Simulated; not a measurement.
**BaFe₂Se₂O: single-point calculation (part 1 of 2)**

BaFe₂Se₂O (Pmmn, 12 atoms in the cell), computed with DFT PBE+U, scalar-relativistic, plane waves, PAW, Ueff = 4 eV on Fe d, spin-polarised.

Figures and captions count atoms from 1; the log counts them from 0 in places.

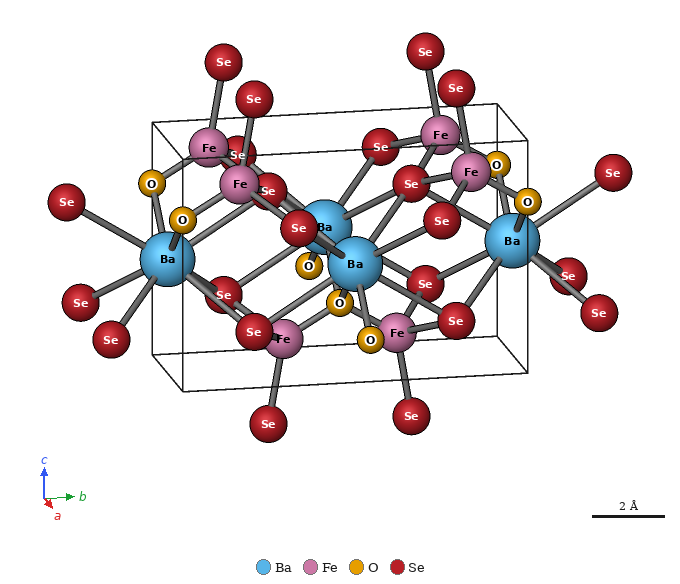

*The structure as given in the input (ball-and-stick view of the cell of the calculation, seen slightly off an axis; bonded neighbours outside the cell are drawn too). An atom can appear more than once, as a periodic image.*

## Summary

```json
{"quantity": "outcome", "value": "converged"}
{"quantity": "space group (tolerance 0.01 Å)", "value": "Pmmn (59)"}
{"quantity": "electrons treated", "value": "160"}
{"quantity": "free energy", "value": "−52835.0502 eV"}
{"quantity": "Fermi energy", "value": "9.197 eV"}
{"quantity": "gap on the k-point mesh", "value": "1.23 eV"}
{"quantity": "net moment of the cell", "value": "16.00 μB"}
{"quantity": "integrated absolute moment", "value": "16.03 μB"}
{"quantity": "pressure", "value": "4.78 GPa"}
{"quantity": "largest force (length of the vector)", "value": "0.683 eV/Å"}
{"quantity": "hardware", "value": "4 threads of Intel Xeon @ 2.50GHz (Skylake/Cascade Lake), 189 GiB of memory available, shared host"}
{"quantity": "wall time", "value": "93 s (CPU time 5 min)"}
{"quantity": "peak memory", "value": "1.7 GiB"}
```

## Input
```yaml
crystal:
  lattice:
    - [4.1332, 0.0, 0.0]
    - [0.0, 9.8518, 0.0]
    - [0.0, 0.0, 6.7188]
  atoms:
    - { symbol: Ba, position: [0.0, 0.5, 0.50953] }
    - { symbol: Ba, position: [0.5, 0.0, 0.49047] }
    - { symbol: Fe, position: [0.5, 0.3358, 0.1211], spin: 4.0 }
    - { symbol: Fe, position: [0.0, 0.1642, 0.8789], spin: 4.0 }
    - { symbol: Fe, position: [0.5, 0.6642, 0.1211], spin: 4.0 }
    - { symbol: Fe, position: [0.0, 0.8358, 0.8789], spin: 4.0 }
    - { symbol: O, position: [0.5, 0.5, 0.2628] }
    - { symbol: O, position: [0.0, 0.0, 0.7372] }
    - { symbol: Se, position: [0.0, 0.20734, 0.24113] }
    - { symbol: Se, position: [0.5, 0.29266, 0.75887] }
    - { symbol: Se, position: [0.0, 0.79266, 0.24113] }
    - { symbol: Se, position: [0.5, 0.70734, 0.75887] }
basis:
  ecutwfc: 420
  ecutrho_ratio: 4
kpoints:
  mp_grid: { grid: [6, 2, 4] }
hamiltonian:
  xc: pbe
  hubbard: { sites: [{ species: Fe, l: d, u_eff: 4.0 }] }
scf:
  occupations: { method: gaussian, width: 0.05 }
  lower_state_search: "off"
output:
  forces: true
  stress: true
  eigenvalues: true
  populations: true
  hubbard: { sites: [{ species: Fe, l: d }] }
magnetization:
  spin_polarized: true
checkpoint:
  read: start.run
  write: ck
  compress: false
  write_wavefunctions: false
  write_every: 100000
```

Launched with:
```bash
dft run input.yaml --threads 4 --pin off --max-ram 10240MiB --backend cpu --events-out ev --progress --plain --runs-dir out
```

## Output
```
checkpoint.read: the saved state is not known to keep all of this run's symmetry; the run is made under 4 of its 8 symmetry operations, on 24 k-points of its mesh in the place of 24
Ba: projections on atomic orbitals take those of the free atom [Kr 4d10] 5s2 5p6 6s2, of charge +0.00 (hamiltonian.pseudopotentials.projection_atoms); the dataset's partial waves leave at most 9.7e-6 of an orbital's norm unspanned inside its sphere
Fe: projections on atomic orbitals take those of the free atom [Ne] 3s2 3p6 3d6 4s2, of charge +0.00 (hamiltonian.pseudopotentials.projection_atoms); the dataset's partial waves leave at most 1.1e-6 of an orbital's norm unspanned inside its sphere
O: projections on atomic orbitals take those of the free atom [He] 2s2 2p4, of charge +0.00 (hamiltonian.pseudopotentials.projection_atoms); the dataset's partial waves leave at most 1.9e-8 of an orbital's norm unspanned inside its sphere
Se: projections on atomic orbitals take those of the free atom [Ar] 3d10 4s2 4p4, of charge +0.00 (hamiltonian.pseudopotentials.projection_atoms); the dataset's partial waves leave at most 2.3e-6 of an orbital's norm unspanned inside its sphere
Engine: dft, x86_64-unknown-linux-gnu
Pseudopotentials: kind: paw
Pseudopotential: Ba, paw, valence charge 10, recommended cutoff 420 eV (normal), Ba.paw
Pseudopotential: Fe, paw, valence charge 16, recommended cutoff 420 eV (normal), Fe.paw
Pseudopotential: O, paw, valence charge 6, recommended cutoff 420 eV (normal), O.paw
Pseudopotential: Se, paw, valence charge 16, recommended cutoff 420 eV (normal), Se.paw
Functional definition: PBE
  parameter kappa = 0.804
  parameter beta = 0.06672455060314922
  exchange = pbe_x(kappa = kappa, mu = beta*pi^2/3)
  correlation = pbe_c(beta = beta)
Crystal: 12 atoms, lattice volume = 273.586 Å³
Basis set: ecut = 420 eV, 5339 PW (Γ), exchange–correlation on 60×144×90 points (8 copies of the dense FFT grid, shifted against one another)
Bands: 106, of which v1, the nominal top of the filled ones, is band 80 counted from 1 (79 counted from 0)
Symmetry: 4 space group operations
k-points: 24 of 48 (time reversal used)
Non-local potential: Ba, projectors of the file, l = 0: 3, l = 1: 2, l = 2: 2, l = 3: 2
Non-local potential: Fe, projectors of the file, l = 0: 3, l = 1: 2, l = 2: 3, l = 3: 1
Non-local potential: O, projectors of the file, l = 0: 2, l = 1: 2, l = 2: 1
Non-local potential: Se, projectors of the file, l = 0: 2, l = 1: 2, l = 2: 3, l = 3: 1
PAW form: soft (Blöchl's): semilocal exchange-correlation on the pseudo side does not see the compensation charge
PAW one-centre angular grid: Ba, 194 points (default); XC on 64 Gauss nodes
PAW one-centre angular grid: Fe, 590 points (default); XC on 64 Gauss nodes
PAW one-centre angular grid: O, 110 points (default); XC on 64 Gauss nodes
PAW one-centre angular grid: Se, 590 points (default); XC on 64 Gauss nodes
Initial density: read from a saved state, or passed on in memory by an earlier SCF of this step, an earlier step, the calling program or the single point that the run made first
Stability of the state it starts from, as read at its close in the collinear treatment: could not be told (lowest Ritz value 0.011 of the free energy's curvature over one without interaction, by its minimisation under the symmetry group of the SCF that read it); nothing settles its magnetic order
Starting moments: Σ|m| = 16 μB on 4 of 12 sites; this step starts from the density that it was given
Initial wavefunctions: pseudopotential atomic-orbital guess
Functional: x = pbe(κ = 0.804, μ = 0.2195149727645171), c = pbe(β = 0.06672455060314922)
iter 1 solved again at ethr=2.11e-6 eV; its pass at ethr=3.10e-3 eV (dr2=3.37e-3 eV) is discarded
SCF iter   1: F=—  HF=-52835.050022 eV  |F-HF|=—  |Δ(HF+E_count)|=         —  Δρ=1.04e-4 (↑1.04e-4 ↓3.55e-5)  dr2=6.46e-5  dr2_m=4.30e-6  M=16.000 μB ∫|m|=16.043 μB  β_m=0.30  ethr=2.11e-6  ⟨swp⟩=3.4  Hψ=35566  notcnv=0
preconditioner: auto → Resta (q_TF=auto, 2.495 Å⁻¹)  ε∞=4.7  [insulator: Δε(μ)=1.228 eV  Ē_g=10.744 eV  σ=0.050 eV  W_gap=1.00  n_scr=76 (ndim 8)  ℏωp=20.6 eV  f_vac=0.077  D(μ)=0.00/eV (n_scr^D=0)  ε∞_Penn≈4.7]
spin=Collinear: Resta preconditioning applied to the charge; magnetization (m = ρ↑ − ρ↓) channel mixes plain (no charge-response kernel on spin).
SCF iter   2: F=—  HF=-52835.050208 eV  |F-HF|=—  |Δ(HF+E_count)|=   1.86e-4  Δρ=7.54e-5 (↑7.54e-5 ↓2.72e-5)  dr2=3.11e-5  dr2_m=2.73e-6  M=16.000 μB ∫|m|=16.042 μB  β_m=0.62  ethr=4.04e-8  ⟨swp⟩=2.4  Hψ=6182  notcnv=0
SCF iter   3: F=—  HF=-52835.050213 eV  |F-HF|=—  |Δ(HF+E_count)|=   4.86e-6  Δρ=2.62e-5 (↑2.62e-5 ↓2.18e-5)  dr2=4.31e-6  dr2_m=2.42e-7  M=16.000 μB ∫|m|=16.042 μB  β_m=0.59  ethr=1.94e-8  ⟨swp⟩=2.0  Hψ=7714  notcnv=0
SCF iter   4: F=—  HF=-52835.050213 eV  |F-HF|=—  |Δ(HF+E_count)|=   6.30e-7  Δρ=1.45e-5 (↑7.58e-6 ↓1.45e-5)  dr2=9.56e-7  dr2_m=9.06e-8  M=16.000 μB ∫|m|=16.042 μB  β_m=0.73  ethr=2.69e-9  ⟨swp⟩=2.0  Hψ=8729  notcnv=0
SCF iter   5: F=—  HF=-52835.050214 eV  |F-HF|=—  |Δ(HF+E_count)|=   7.41e-7  Δρ=8.69e-6 (↑3.35e-6 ↓8.69e-6)  dr2=1.69e-7  dr2_m=4.10e-8  M=16.000 μB ∫|m|=16.042 μB  β_m=0.81  ethr=5.98e-10  ⟨swp⟩=2.9  Hψ=8903  notcnv=0
SCF iter   6: F=-52835.050215 eV  HF=-52835.050215 eV  |F-HF|=5.11e-8  |Δ(HF+E_count)|=   3.37e-7  Δρ=5.89e-6 (↑1.16e-6 ↓5.89e-6)  dr2=4.31e-8  dr2_m=2.19e-8  M=16.000 μB ∫|m|=16.042 μB  ethr=6.25e-11  ⟨swp⟩=7.1  Hψ=20301  notcnv=0
SCF 1 converged in 6 iterations: F = -52835.050215 eV  dr2 = 4.31e-8
  greatest PAW one-centre occupation: 1.004 electrons in one spin orbital (limit 2), on the Fe atom at site 4 (counted from 0), in its partial waves of l = 1
WARN: this result may not be the lowest state: it starts from a saved state, and a run that led to that state saw a lower one. See that run's warnings
SCF converged after 6 iterations
Magnetization: 16.0000 μB (88.0000 up, 72.0000 down)
Absolute magnetization: 16.0269 μB (∫|ρ↑−ρ↓|, with the PAW one-centre terms)
Spin contamination: 0.0448 ħ² per cell (⟨S²⟩ above its minimum at these occupations)
Per-site moments (μB) at R_I (Å): [(0.014471620204635967, 1.0928449883026956), (0.014471620204635813, 1.0928449883026956), (3.1176977521670626, 0.7742756426133472), (3.1176977521670644, 0.7742756426133475), (3.1176977521670612, 0.7742756426133471), (3.1176977521670644, 0.7742756426133476), (0.16270731192551433, 0.7742756426133471), (0.1627073119255144, 0.7742756426133475), (0.07666696168983764, 1.0191149744531056), (0.07666696168983833, 1.0191149744531054), (0.07666696168983815, 1.0191149744531056), (0.07666696168983834, 1.0191149744531054)]
Free energy (F): -52835.050215 eV
Harris-Foulkes:  -52835.050215 eV  (|F-HF|=5.11e-8)
Internal energy: -52835.050215 eV  (E = F + TS)
E sigma→0 (E₀):  -52835.050215 eV
Fermi energy:    9.196670 eV
--- Per-component energies (eV) ---
  E_band       = -3111.033648
  E_kinetic    = 2533.571678
  E_local      = -26034.526864  (includes V_loc(G=0)·N_el)
  E_nonlocal   = -1255.067835
  E_hartree    = 11811.784490
  E_xc         = -1363.870182
  E_vxc        = -1447.969084  (∫ρ·V_xc dr)
  E_hubbard    = 3.270596  (on-site DFT+U / exact-exchange correction)
  E_vhub       = -44.112763  (the Hubbard potential's part of the band-sum identity)
  E_paw        = -23896.291436  (= ΣΔE_a)
  E_vpaw       = -486.500766  (= ΣTr[D̂ρ^β])
  E_aug_tail   = 0.005881  (compensation charges beyond the density's cutoff)
  E_ewald      = -14633.926543
  E_smearing   = -0.000000  (= −TS)
  E_closure    = -0.000000  (closes the sum)
  Σ components = -52835.050215   (vs F -52835.050215, Δ=0.00e0)
--- Forces (eV/Å), atoms counted from 1 ---
  atom   1  Ba    -0.00002117     0.00000000     0.01213524
  atom   2  Ba    -0.00002117     0.00000000    -0.01213524
  atom   3  Fe     0.00095809    -0.26258888    -0.05402369
  atom   4  Fe     0.00095809     0.26258888     0.05402369
  atom   5  Fe     0.00095809     0.26258888    -0.05402369
  atom   6  Fe     0.00095809    -0.26258888     0.05402369
  atom   7  O     -0.00084631     0.00000000     0.68336624
  atom   8  O     -0.00084631     0.00000000    -0.68336624
  atom   9  Se    -0.00052201    -0.19727009     0.49543273
  atom  10  Se    -0.00052201     0.19727009    -0.49543273
  atom  11  Se    -0.00052201     0.19727009     0.49543273
  atom  12  Se    -0.00052201    -0.19727009    -0.49543273
  max |Σ_I F_I| component: 9.36e-6 eV/Å
--- Stress (GPa, compression-positive) ---
        4.051910       0.000000       0.000000
        0.000000       5.268850       0.000000
        0.000000       0.000000       5.023601
  P = ⅓ Tr σ = 4.7815 GPa (47.815 kbar)
--- Band table (eV; the first three rows and the last of 48) ---
  k-point 0 ↑: bands = ["-80.7766", "-80.7761", "-80.7751", "-80.7747", "-47.6987", "-47.6929", "-47.6890", "-47.6832", "-46.6370", "-46.6364", "-46.6292", "-46.6287", "-46.1319", "-46.1301", "-46.1283", "-46.1265", "-38.1997", "-38.1997", "-38.1995", "-38.1995", "-38.1969", "-38.1969", "-38.1967", "-38.1967", "-38.1769", "-38.1769", "-38.1768", "-38.1768", "-38.1733", "-38.1733", "-38.1733", "-38.1733", "-38.1664", "-38.1664", "-38.1663", "-38.1663", "-18.2729", "-18.2685", "-9.6337", "-9.6287", "-4.7918", "-4.3328", "-4.2587", "-3.8737", "-3.4865", "-3.3696", "-3.3352", "-3.3198", "-2.9753", "-2.8819", "1.7646", "1.7761", "2.2000", "2.3707", "2.5878", "2.6074", "2.7757", "2.9293", "2.9958", "3.0003", "3.0570", "3.1992", "3.4071", "3.4321", "3.4325", "3.4360", "3.6591", "3.7901", "4.1824", "4.2769", "4.5960", "4.9098", "5.0095", "5.2078", "5.6437", "5.8195", "6.0518", "6.1283", "6.6891", "6.9680", "6.9855", "7.3784", "7.6967", "7.9143", "8.2494", "8.3272", "8.4356", "8.5821", "10.5827", "11.4240", "11.9670", "12.0732", "12.1551", "12.2442", "12.6148", "13.2455", "13.6001", "13.6434", "14.0444", "14.3128", "14.5599", "14.5767", "14.6399", "14.7075", "15.1545", "15.3406"]
```
